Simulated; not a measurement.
The transmission against energy computed for linear La chain.

Computed with an electronic-structure code: DFT revPBE, plane waves, PAW; transmission of a junction in a chain. Run with stretch of the bond 2.5 Å, cutoff 420 eV, 1×1×4 k-mesh, smearing width 0.05 eV. The program's warnings: bands taken in and xc potential rough in thin density. Spin-orbit coupling is left out.

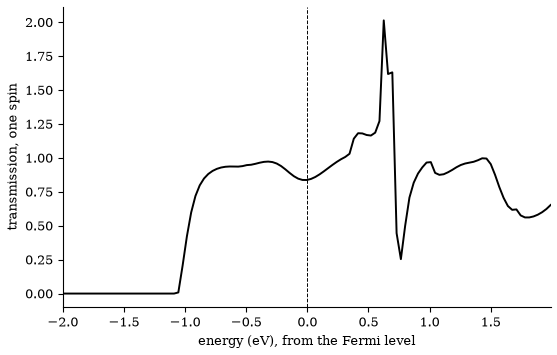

Transmission, one spin, plotted against energy.

Q: Describe the result.

Each channel passes at most one electron wave, so a value between whole numbers means that at least one channel is partly reflected. At the Fermi level the transmission is 0.838.

The run (SCF, transmission and DOS, revPBE, La, 12 atoms, k-mesh 1×1×4, cutoff 420 eV) took 94 s on 4 threads of Arm Neoverse V2, shared host.

[Hosts, paths, dates, database ids (printed as entryN), source tags and the programs' standing remarks are cut or masked in the printed files.]
